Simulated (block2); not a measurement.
# LiF (SMILES [Li][F]) at DMRG/STO-3G

Aim: the vertical singlet–triplet gap of LiF at DMRG/STO-3G, from 2 runs. 

The results are computed with block2 0.5.4.

3 further runs of the same task are left out: 3 set aside as unsound or not needed.

### 1 The structure to begin with

The species is LiF (2 atoms), meant as a singlet with charge 0. SMILES: `[Li][F]`. The shape comes from GFN2-xTB, which is rough for such elements, and wasn't checked as a minimum.

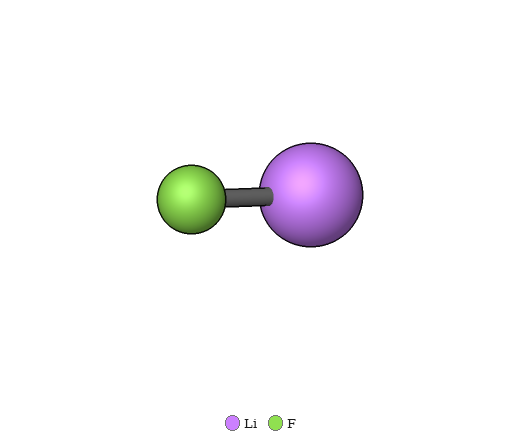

The structure, seen from a chosen angle (lithium purple, fluorine green).

### 2 The energy at DMRG/STO-3G

prepare.py

```python
from pyscf import ao2mo, cc, dft, gto, mcscf, mp, scf
from pyscf.tools import fcidump

geom = """
Li    -0.647950     0.212950    -0.336390
F      0.647950    -0.212950     0.336390
"""
mol = gto.M(
    atom=geom,
    basis="sto-3g",
    charge=0,
    verbose=3,
    max_memory=2000,
)
print("basis functions = %d" % (mol.nao))
mf = scf.RHF(mol)
mf.conv_tol = 1e-10
mf.max_cycle = 200
mf.kernel()
if not mf.converged:
    mf = mf.newton().run(mf.mo_coeff, mf.mo_occ)
print(f"E(SCF) = {mf.e_tot:.10f}")
# MP2, CCSD and CCSD(T) with the same frozen core
ref = mf
pt = mp.MP2(ref, frozen=1).run()
mycc = cc.CCSD(ref, frozen=1)
mycc.max_cycle = 150
mycc.kernel()
print("E(MP2) = %.10f" % (pt.e_tot))
if mycc.converged:
    print(f"CCSD total energy = {mycc.e_tot:.10f}")
    print(f"E(CCSD(T)) = {mycc.e_tot + mycc.ccsd_t():.10f}")
    print("T1 diagnostic = %.4f" % (mycc.get_t1_diagnostic()))
# a few density functionals on the same geometry and basis
ks = dft.RKS(mol, xc="bhandhlyp").set(conv_tol=1e-9, verbose=3).run()
if ks.converged:
    print(f"E(BHLYP) = {ks.e_tot:.8f}")
ks = dft.RKS(mol, xc="b3lyp").set(conv_tol=1e-9, verbose=3).run()
if ks.converged:
    print("E(B3LYP) = %.8f" % (ks.e_tot))
ks = dft.RKS(mol, xc="lda,vwn5").set(conv_tol=1e-9, verbose=3).run()
if ks.converged:
    print("E(SVWN5) = %.8f" % (ks.e_tot))
# CCSD natural orbitals
occ_no, mo = mcscf.addons.make_natural_orbitals(cc.CCSD(mf, frozen=1).run())
mf.mo_coeff = mo
# FCIDUMP for the DMRG program
cas = mcscf.CASCI(mf, 9, 10)
h1, ecore = cas.get_h1eff()
fcidump.from_integrals("FCIDUMP", h1, cas.get_h2eff(), 9, 10, nuc=ecore, ms=0)
# FCI check
ci = mcscf.CASCI(mf, 9, (5, 5))
ci.fix_spin_(ss=0)
ci.fcisolver.conv_tol = 1e-10
ci.fcisolver.max_cycle = 200
ci.kernel()
print("E(FCI) = %.10f" % (ci.e_tot))
```

dmrg.conf

```
sym c1
orbitals FCIDUMP
nelec 10
spin 0
irrep 1
occ 2 2 2 2 2 0 0 0 0
cbias 0.3
schedule
0 50 1E-08 1E-04
2 100 1E-08 1E-05
5 100 1E-09 0.0
end
maxiter 11
sweep_tol 1E-07
fiedler
mem 2g
num_thrds 1
prefix ./tmp
outputlevel 1
onepdm
```

Launch:

```
python prepare.py && block2main dmrg.conf
```

Log:

```text
$ python prepare.py
basis functions = 10
converged SCF energy = -105.367024115164
E(SCF) = -105.3670241152
E(RMP2) = -105.425500083954  E_corr = -0.0584759687901269
E(SCS-RMP2) = -105.423442808566  E_corr = -0.0564186934020947
E(CCSD) = -105.4217629218579  E_corr = -0.05473880669377147
E(MP2) = -105.4255000840
CCSD total energy = -105.4217629219
CCSD(T) correction = -0.0164071261468995
E(CCSD(T)) = -105.4381700480
T1 diagnostic = 0.0375
converged SCF energy = -105.789182251919
E(BHLYP) = -105.78918225
converged SCF energy = -105.827868955347
E(B3LYP) = -105.82786896
converged SCF energy = -105.042270998509
E(SVWN5) = -105.04227100
E(CCSD) = -105.4217629218579  E_corr = -0.05473880669377147
CASCI E = -105.437452958611  E(CI) = -38.0926180180194  S^2 = 0.0000000
E(FCI) = -105.4374529586

$ block2main dmrg.conf

[... 32 lines left out ...]
integral sym error =            0
[... 27 lines left out ...]
Sweep =    4 | Direction =  forward | Bond dimension =  100 | Noise =  1.00e-05 | Dav threshold =  1.00e-08
Time elapsed =      1.128 | E =    -105.4374528888 | DE = -8.81e-09 | DW = 3.43868e-08

Sweep =    5 | Direction = backward | Bond dimension =  100 | Noise =  0.00e+00 | Dav threshold =  1.00e-09
Time elapsed =      1.303 | E =    -105.4374528900 | DE = -1.19e-09 | DW = 8.05449e-09

Final canonical form =  CRRRRRRRR 0
DMRG Energy = -105.437452890026236
npdm string = ['(C+D)0']

Build NPDM MPO | Nsites =     9 | Nmaxops =  2 | SymbolFree = T | Cutoff = 0.00e+00
 Site =     0 /     9 .. L =        4 R =        1 M =            0 Tmid = 0.000 T = 0.000
 Site =     1 /     9 .. L =        4 R =       17 M =           17 Tmid = 0.000 T = 0.000
 Site =     2 /     9 .. L =        4 R =       15 M =           15 Tmid = 0.000 T = 0.000
 Site =     3 /     9 .. L =        4 R =       13 M =           13 Tmid = 0.000 T = 0.000
 Site =     4 /     9 .. L =        4 R =       11 M =           11 Tmid = 0.000 T = 0.000
 Site =     5 /     9 .. L =        4 R =        9 M =            9 Tmid = 0.000 T = 0.000
 Site =     6 /     9 .. L =        4 R =        7 M =            7 Tmid = 0.000 T = 0.000
 Site =     7 /     9 .. L =        4 R =        5 M =            5 Tmid = 0.000 T = 0.000
 Site =     8 /     9 .. L =        1 R =        4 M =            4 Tmid = 0.000 T = 0.000
Ttotal =      0.000

Expectation | Direction =  forward | BRA bond dimension =  100 | KET bond dimension =  100
Time elapsed =      0.030
NPDM Sorting | Nsites =     9 | Nmaxops =  2 | DotSite = 2 | SymbolFree = T | Compressed = T | LowMem = F | Mem = 648 B
Ttotal =      0.000

DMRG OCC =   2.000 1.999 1.975 1.934 1.934 0.065 0.065 0.025 0.001
```

Run time: 3.7 s. Hardware: 1 thread of Arm Neoverse V2, shared host; peak memory 0.17 GiB.

### 3 The triplet: a single-point energy at DMRG/STO-3G

integrals.py

```python
from pyscf import ao2mo, cc, dft, gto, mcscf, mp, scf
from pyscf.tools import fcidump

mol = gto.M(atom="mol.xyz", basis="sto-3g", spin=2, verbose=3, max_memory=2000)
print("basis functions                = %d" % (mol.nao))
mf = scf.ROHF(mol)
mf.conv_tol = 1e-10
mf.max_cycle = 200
mf.kernel()
if not mf.converged:
    mf = mf.newton().run(mf.mo_coeff, mf.mo_occ)
print("SCF energy                     = %.10f" % (mf.e_tot))
# MP2, CCSD and CCSD(T) with the same frozen core
ref = scf.UHF(mol).run(mf.make_rdm1(), conv_tol=1e-10)
pt = mp.MP2(ref, frozen=1).run()
mycc = cc.CCSD(ref, frozen=1)
mycc.max_cycle = 150
mycc.kernel()
print(f"MP2 total energy               = {pt.e_tot:.10f}")
if mycc.converged:
    print(f"E(CCSD)                        = {mycc.e_tot:.10f}")
    print("CCSD(T) total energy           = %.10f" % (mycc.e_tot + mycc.ccsd_t()))
# a few density functionals on the same geometry and basis
ks = dft.UKS(mol, xc="bhandhlyp").set(conv_tol=1e-9, verbose=3).run(mf.make_rdm1())
if ks.converged:
    print("E(BHLYP)                       = %.8f" % (ks.e_tot))
ks = dft.UKS(mol, xc="b3lyp").set(conv_tol=1e-9, verbose=3).run(mf.make_rdm1())
if ks.converged:
    print("E(B3LYP)                       = %.8f" % (ks.e_tot))
ks = dft.UKS(mol, xc="lda,vwn5").set(conv_tol=1e-9, verbose=3).run(mf.make_rdm1())
if ks.converged:
    print(f"E(SVWN5)                       = {ks.e_tot:.8f}")
# rotate to MP2 natural orbitals
occ_no, mo = mcscf.addons.make_natural_orbitals(mp.MP2(mf.to_uhf(), frozen=1).run())
mf.mo_coeff = mo
# FCIDUMP for the DMRG program
cas = mcscf.CASCI(mf, 9, 10)
h1, ecore = cas.get_h1eff()
fcidump.from_integrals("FCIDUMP", h1, cas.get_h2eff(), 9, 10, nuc=ecore, ms=2)
# exact diagonalisation in the same space
ci = mcscf.CASCI(mf, 9, (6, 4))
ci.fix_spin_(ss=2)
ci.fcisolver.conv_tol = 1e-10
ci.fcisolver.max_cycle = 200
ci.kernel()
print(f"FCI energy                     = {ci.e_tot:.10f}")
```

block.conf

```
sym c1
orbitals FCIDUMP
nelec 10
spin 2
irrep 1
occ 2 2 2 2 1 1 0 0 0
cbias 0.2
schedule
0 50 1E-08 1E-04
3 100 1E-08 1E-05
7 100 1E-09 0.0
end
maxiter 13
sweep_tol 1E-06
noreorder
mem 1g
num_thrds 1
prefix ./tmp
outputlevel 1
onepdm
```

Launch:

```
python integrals.py && block2main block.conf
```

Log:

```text
$ python integrals.py
basis functions                = 10
converged SCF energy = -105.310419238584
SCF energy                     = -105.3104192386
converged SCF energy = -105.310729851581  <S^2> = 2.0005015  2S+1 = 3.0003343
E(UMP2) = -105.315227837282  E_corr = -0.00449798570162186
E(SCS-UMP2) = -105.315400343785  E_corr = -0.00467049220463173
E(UCCSD) = -105.3164732096366  E_corr = -0.005743358055866505
MP2 total energy               = -105.3152278373
E(CCSD)                        = -105.3164732096
UCCSD(T) correction = -0.000221710858882572
CCSD(T) total energy           = -105.3166949205

WARN: HOMO -0.101889125427603 >= LUMO -0.11479055778209

WARN: HOMO -0.101702063452996 >= LUMO -0.128682553373712

WARN: HOMO -0.10210331882609 >= LUMO -0.125933579637332

WARN: HOMO -0.102149314004278 >= LUMO -0.126183077549732

WARN: HOMO -0.10215228503038 >= LUMO -0.126140972744155

WARN: HOMO -0.102153148852423 >= LUMO -0.12614100093263

WARN: HOMO -0.102153071505338 >= LUMO -0.126140925242315

converged SCF energy = -105.65991359577  <S^2> = 2.0005692  2S+1 = 3.0003794
E(BHLYP)                       = -105.65991360

WARN: HOMO -0.072192783685756 >= LUMO -0.221604962732176

WARN: HOMO -0.071859448142378 >= LUMO -0.257414330279227

WARN: HOMO -0.0728359123426069 >= LUMO -0.24646861843778

[... 4 lines left out ...]
WARN: HOMO -0.0729798203897072 >= LUMO -0.246315958067187
[... 10 lines left out ...]
WARN: HOMO -0.0485779127602914 >= LUMO -0.341295010680472
[... 9 lines left out ...]
WARN: HOMO -0.0482762367567916 >= LUMO -0.344145792659186
[... 9 lines left out ...]
WARN: HOMO -0.0482873859315231 >= LUMO -0.344075519391535
[... 9 lines left out ...]
WARN: HOMO -0.0482732649133233 >= LUMO -0.343635999975999
[... 9 lines left out ...]
WARN: HOMO -0.0482762586956925 >= LUMO -0.344278475138784
[... 9 lines left out ...]
WARN: HOMO -0.0482957545430192 >= LUMO -0.344165551110735
[... 9 lines left out ...]
WARN: HOMO -0.048284352957191 >= LUMO -0.343884380566902
[... 9 lines left out ...]
WARN: HOMO -0.0482788530628251 >= LUMO -0.344385702171036
[... 9 lines left out ...]
WARN: HOMO -0.0483009423767843 >= LUMO -0.343195558926646
[... 9 lines left out ...]
WARN: HOMO -0.0482935395523149 >= LUMO -0.344356892294614
[... 3 lines left out ...]
SCF not converged.
[... 39 lines left out ...]
integral sym error =            0
[... 33 lines left out ...]
Sweep =    6 | Direction =  forward | Bond dimension =  100 | Noise =  1.00e-05 | Dav threshold =  1.00e-08
Time elapsed =      1.662 | E =    -105.3167021900 | DE = -1.64e-09 | DW = 3.03143e-08

Sweep =    7 | Direction = backward | Bond dimension =  100 | Noise =  0.00e+00 | Dav threshold =  1.00e-09
Time elapsed =      1.873 | E =    -105.3167021902 | DE = -2.16e-10 | DW = 1.42237e-09

Final canonical form =  CRRRRRRRR 0
DMRG Energy = -105.316702190180763
npdm string = ['(C+D)0']

Build NPDM MPO | Nsites =     9 | Nmaxops =  2 | SymbolFree = T | Cutoff = 0.00e+00
 Site =     0 /     9 .. L =        4 R =        1 M =            0 Tmid = 0.000 T = 0.000
 Site =     1 /     9 .. L =        4 R =       17 M =           17 Tmid = 0.000 T = 0.000
 Site =     2 /     9 .. L =        4 R =       15 M =           15 Tmid = 0.000 T = 0.000
 Site =     3 /     9 .. L =        4 R =       13 M =           13 Tmid = 0.000 T = 0.000
 Site =     4 /     9 .. L =        4 R =       11 M =           11 Tmid = 0.000 T = 0.000
 Site =     5 /     9 .. L =        4 R =        9 M =            9 Tmid = 0.000 T = 0.000
 Site =     6 /     9 .. L =        4 R =        7 M =            7 Tmid = 0.000 T = 0.000
 Site =     7 /     9 .. L =        4 R =        5 M =            5 Tmid = 0.000 T = 0.000
 Site =     8 /     9 .. L =        1 R =        4 M =            4 Tmid = 0.000 T = 0.000
Ttotal =      0.000

Expectation | Direction =  forward | BRA bond dimension =  100 | KET bond dimension =  100
Time elapsed =      0.034
NPDM Sorting | Nsites =     9 | Nmaxops =  2 | DotSite = 2 | SymbolFree = T | Compressed = T | LowMem = F | Mem = 648 B
Ttotal =      0.000

DMRG OCC =   2.000 1.999 1.795 1.996 1.202 0.998 0.003 0.003 0.003
```

Run time: 4.9 s. Hardware: 1 thread of Arm Neoverse V2, shared host; peak memory 0.17 GiB.

### 4 What came out

Level: DMRG/STO-3G, 1 core orbital frozen.

```
                                          quantity          value
                  run 1, DMRG/STO-3G: total energy  -105.43745 Eh
run 1, DMRG/STO-3G: T1 diagnostic of the CCSD step          0.037
                             triplet: total energy  -105.31670 Eh
  vertical energy of the triplet above the singlet       3.286 eV
```

In words: At this shape the triplet lies 3.29 eV (76 kcal/mol) above the singlet. In a minimal basis such a difference can be off by several eV, whatever the method. The T1 diagnostic (run 1, DMRG/STO-3G) of 0.037 is above the customary mark for such species, so a single reference may not serve.
